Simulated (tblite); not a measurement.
C₄H₁₁FOSi₂: frequency calculation

C₄H₁₁FOSi₂, computed with GFN2-xTB harmonic vibrations, gas phase (tblite 0.8.0).

It belongs to a series of runs on one base structure; here: H on C replaced by F.

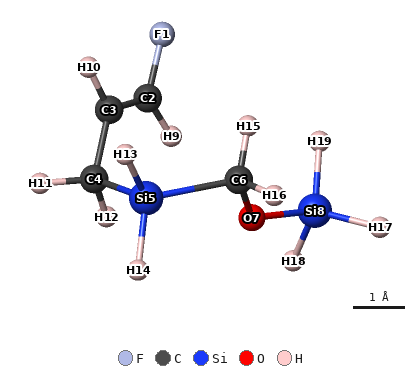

*The structure (ball-and-stick view, seen at a tilt; atoms are numbered from 1 in the order of the input).*

Bond lengths as drawn: C–C 1.32 to 1.49 Å, C–F 1.35 Å, C–H 1.08 to 1.09 Å, C–O 1.41 Å, C–Si 1.91 to 1.92 Å, H–Si 1.45 to 1.47 Å and O–Si 1.62 Å.

**Results in brief**

| quantity | value |
| --- | --- |
| outcome | converged |
| total energy | −719.6270 eV |
| zero-point energy | 83.4150 kcal/mol |
| hardware | 1 CPU thread, shared host |
| wall time | 0.86 s |
| peak memory | 0.18 GiB |

**The input**
```
{"job": {"kind": "ir", "xc": "GFN2-xTB", "basis": "xTB"}, "charge": 0, "multiplicity": 1}
F     -2.006014     2.607714     0.229429
C     -1.635063     1.449831    -0.358657
C     -2.021028     0.279097     0.111571
C     -1.593089    -1.016986    -0.474660
Si    -0.254505    -1.855465     0.611131
C      1.116423    -0.555847     0.878042
O      1.470999    -0.110586    -0.413733
Si     2.322483     1.200715    -0.836994
H     -1.004610     1.616442    -1.219264
H     -2.651675     0.242351     0.988763
H     -2.453360    -1.679173    -0.571622
H     -1.182494    -0.851878    -1.470747
H     -0.802248    -2.259346     1.912045
H      0.285467    -3.010873    -0.108716
H      0.773420     0.289988     1.481925
H      2.000917    -0.964641     1.375846
H      3.703266     1.132783    -0.349323
H      2.210295     1.075977    -2.282044
H      1.711012     2.419147    -0.298158
```

The first line tells a small driver script what to run in tblite; the rest is the geometry in Å.

Launch command:
```bash
OMP_NUM_THREADS=1 python <driver script> task.json out
```

**Log**
```
mode    cm-1     km/mol
  1      23.9      0.76
  2      57.7      0.15
  3      68.2      0.70
  4      77.6      2.72
  5     108.8      0.55
  6     151.2      0.24
  7     170.3      3.06
  8     196.8      0.49
  9     240.6      9.21
 10     282.4      1.51
 11     335.4      6.06
 12     451.2     31.64
 13     511.7     26.39
 14     573.6      8.61
 15     592.2     48.99
 16     621.1     54.67
 17     654.8    167.46
 18     686.1     16.86
 19     725.7      3.53
 20     745.8     99.52
 21     748.0    188.75
 22     769.0     37.52
 23     784.9     96.24
 24     792.6    281.86
 25     809.8    226.86
 26     817.4    293.23
 27     842.5    235.02
 28     982.8     24.20
 29    1024.7     31.82
 30    1109.0    180.78
 31    1125.1    172.98
 32    1151.5     29.75
 33    1194.9      7.84
 34    1201.5     32.21
 35    1253.4     36.11
 36    1265.1      6.65
 37    1285.7      4.22
 38    1451.7      3.49
 39    1476.3      1.19
 40    1722.1     23.33
 41    2218.9    367.54
 42    2227.1    338.54
 43    2250.9    181.57
 44    2257.1    291.59
 45    2337.0    259.86
 46    2901.7     56.60
 47    2926.3     35.37
 48    2985.9     32.51
 49    2996.2     18.68
 50    3076.5      2.13
 51    3089.1     52.75
```

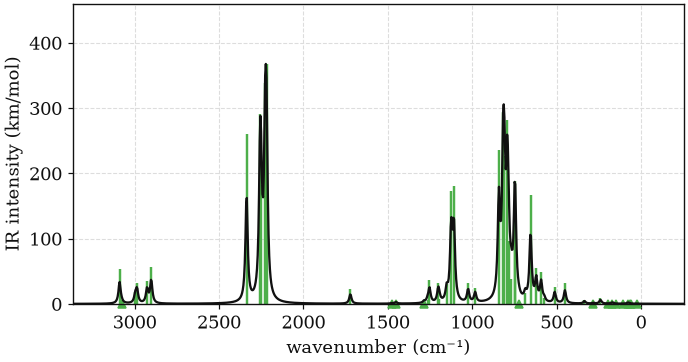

*Harmonic infrared spectrum, unscaled: sticks (degenerate modes added up, dark ones marked on the axis) with a Lorentzian envelope of 16 cm⁻¹ full width, scaled to the tallest stick.*

51 modes from 24 to 3089 cm⁻¹, none imaginary. The strongest line is at 2219 cm⁻¹ (368 km/mol).

Hardware: one thread of Arm Neoverse V1. The machine was shared with other jobs.
